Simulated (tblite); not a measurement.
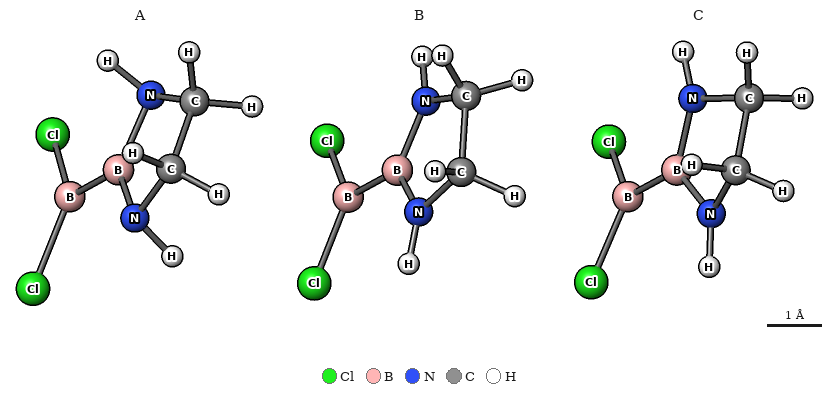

3 geometries from one relaxation of C2H6B2Cl2N2, in shuffled order. The picture is a ball-and-stick view, seen from a free direction.

Theory: tblite 0.8.0, GFN2-xTB geometry optimisation, gas phase. 

Q: Order the frames from highest to lowest energy.

A: A, C, B. They are steps 0, 16, 39, at +1.667 eV, +0.157 eV relative to the last. The largest moves after the best rigid fit, 0.93 Å, are those of H atoms. Largest moves by element: H 0.93 Å, C 0.22 Å, N 0.18 Å, Cl 0.16 Å, B 0.04 Å. Near-neighbour distances that change, for instance: B–Cl 1.857 → 1.730 Å, B–N 1.517 → 1.407 Å, H–N 1.051 → 1.004 Å, C–H 1.117 → 1.097 Å. Among the angles between lasting bonds that change: B–N–H 105.5° → 129.6°, B–N–H 107.2° → 129.6°, B–N–C 101.3° → 113.0°. Groups turn about C–C by about 25°. The energy falls by 1.667 eV in 39 geometry steps.

Timing: the GFN2-xTB geometry optimisation behind this (14 atoms in its input) took 0.94 s (wall time) on one thread of Intel Xeon at 2.5 GHz, with a peak memory of 0.18 GiB. The host was shared with other jobs.
